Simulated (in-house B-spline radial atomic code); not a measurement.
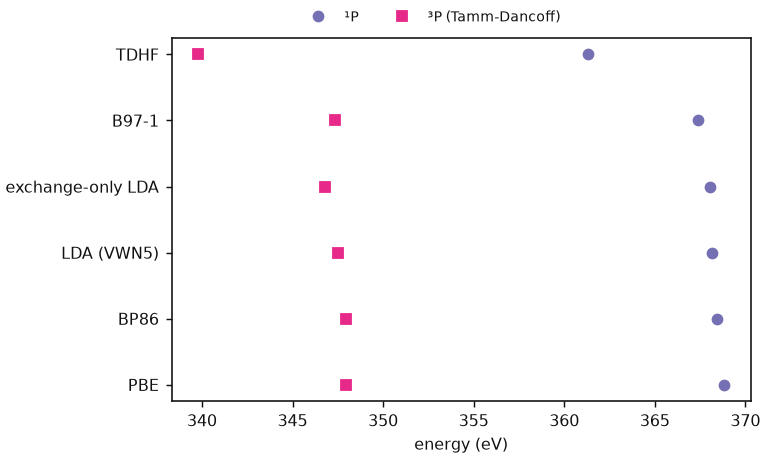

The closed-shell system Fl⁵²⁺, [Kr] 4d10 4f14 5s2. All runs are linear response, scalar-relativistic (spin-free X2C), without spin-orbit coupling, computed with an in-house B-spline radial code. The plot shows the lowest ¹P (full response) and ³P (Tamm-Dancoff) excitations, 5s→5p, by B97-1, BP86, LDA (VWN5), PBE, TDHF and exchange-only LDA.

### How do the methods compare?

The ¹P energy runs from 361.3 eV (TDHF) to 368.8 eV (PBE), the ³P energy from 339.8 eV (TDHF) to 348.0 eV (PBE). The gap between the two (full singlet less Tamm-Dancoff triplet) is smallest for B97-1 (20.0 eV) and largest for TDHF (21.5 eV).

Cost: 6 timed runs behind this took 1.2 to 2.1 s of wall time each (median 1.6 s), on one thread of AMD EPYC 9R14 (Zen 4). The hosts were shared with other jobs.
